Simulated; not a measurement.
## Single-point calculation, with input and output: C2H3ClSSi (charge −1)

- system: C2H3ClSSi, charge −1, multiplicity 2
- method: UKS SVWN5/def2-TZVPD

The geometry comes from this level: PBE0-D4/def2-TZVP.

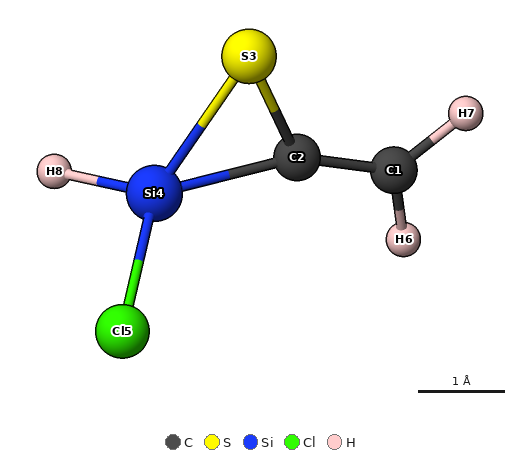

**Figure 1.** The input geometry (ball-and-stick view, seen at a tilt; atoms are numbered from 1 in the order of the input).

Input
```yaml
crystal:
  periodic: [true, true, true]
  atoms:
    - {symbol: C, position_ang: [1.092327, 0.985985, 0.751075]}
    - {symbol: C, position_ang: [0.396897, 0.009641, 0.193848]}
    - {symbol: S, position_ang: [0.812624, -1.675899, -0.306352]}
    - {symbol: Si, position_ang: [-1.054324, -0.754953, -0.537338]}
    - {symbol: Cl, position_ang: [-1.709475, -0.211426, -2.383215]}
    - {symbol: H, position_ang: [0.618410, 1.939355, 0.955347]}
    - {symbol: H, position_ang: [2.138448, 0.876611, 1.016783]}
    - {symbol: H, position_ang: [-2.202807, -1.226316, 0.254051]}
basis:
  gaussian: {orbitals: def2-TZVPD}
total_charge: -1
magnetization: {spin_polarized: true, initial_magnetization: 1}
hamiltonian: {xc: {name: SVWN5}}
scf: {lower_state_search: full}
output: {forces: true}
```

Run on 2 threads of Arm Neoverse V1, 23 GiB of memory available, shared host.

Run as:
```bash
dft run in.yaml --threads 2 --pin off --events-out ev --progress --plain --max-ram 4352MiB
```

Output
```
Error: YAML parse error: error: line 2 column 3: crystal: missing field `lattice` (a structure is typed as `lattice` and `atoms`, a molecule's as `atoms` in Å alone, or read from a run's directory, `checkpoint`)
 --> <input>:2:3
  |
1 | crystal:
2 |   periodic: [true, true, true]
  |   ^ crystal: missing field `lattice` (a structure is typed as `lattice` and `atoms`, a molecule's as `atoms` in Å alone, or read from a run's directory, `checkpoint`)
3 |   atoms:
4 |     - {symbol: C, position_ang: [1.092327, 0.985985, 0.751075]}
  |
```

What the run reported

- outcome: refused by the program

Diagnosis

A setting was made wrong on purpose: periodic. The program refused the input: “YAML parse error: error: line 2 column 3: crystal: missing field `lattice` (a structure is typed as `lattice` and `atoms`, a molecule's as `atoms` in Å alone, or read from a run's directory, `checkpoint`) --> <input>:2:3 | 1 | crystal: 2 | periodic: [true, true, true] | ^ crystal: missing field `lattice` (a structure …”

The run behind this (8 atoms in its input) lasted 0.05 s of wall time on 2 threads of Arm Neoverse V1. The machine was shared with other jobs. The program was a development build.
